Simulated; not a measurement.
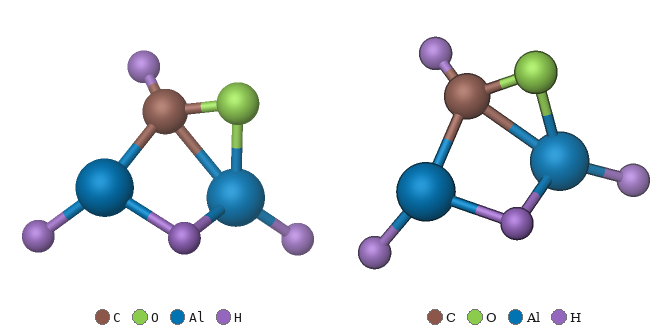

Simulated data, not a measurement (program: the program).

Two views of one molecule.

Which formula does it have?

CH₄Al₂O, 8 atoms: 1 carbon, 4 hydrogen, 2 aluminium and 1 oxygen.

How many bonds of each kind are drawn?

4 Al–H, 2 C–Al, 1 C–O, 1 Al–O, 1 C–H. Sticks follow a distance rule.

Give the symmetry (Schoenflies symbol).

C1.

Cost: the run behind this (8 atoms in its input) needed 36 s on 2 threads of Arm Neoverse V2. The host was shared, and the program was a development build.
